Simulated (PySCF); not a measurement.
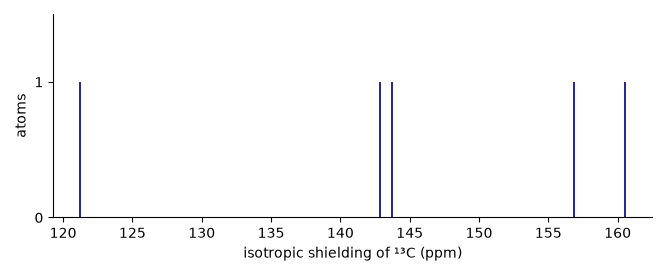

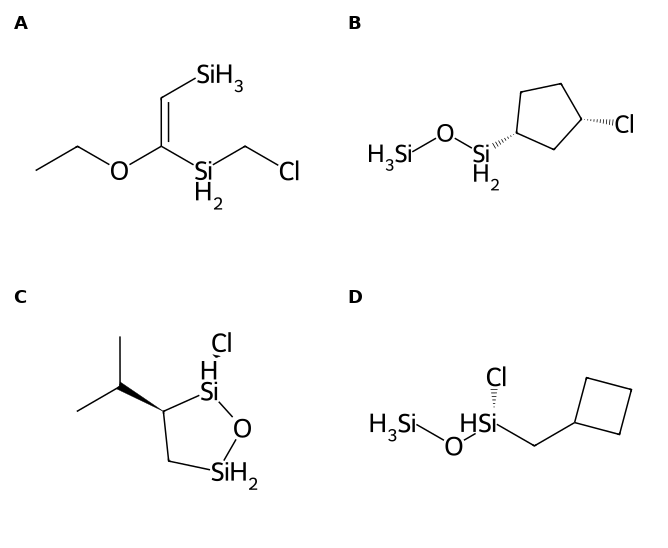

The sticks are computed shieldings of one of the molecules, for one fixed geometry (GFN2-xTB) with near-equal lines merged to their mean. Low shielding means a high chemical shift. Method: GIAO PBE0/pcSseg-1 NMR shielding, non-relativistic, gas phase (PySCF 2.14.0).

**Which molecule gives this pattern?**

B, `[SiH3]O[SiH2][C@@H]1CC[C@H](Cl)C1`. Its 5 C atoms give lines at 121.2, 142.9, 143.7, 156.8, 160.5 ppm.

The geometry is semi-empirical. Around Si such bond lengths and angles can be off by a tenth of an ångström or more and by several degrees, and values that hang on the shape move with them.

Run times: 4 timed runs behind this (PBE0/pcSseg-1 NMR shielding; inputs of 22 atoms) needed 1.8 to 1.9 min of wall time each, on one thread of Arm Neoverse N1. The hosts were shared with other jobs, which can slow a run.
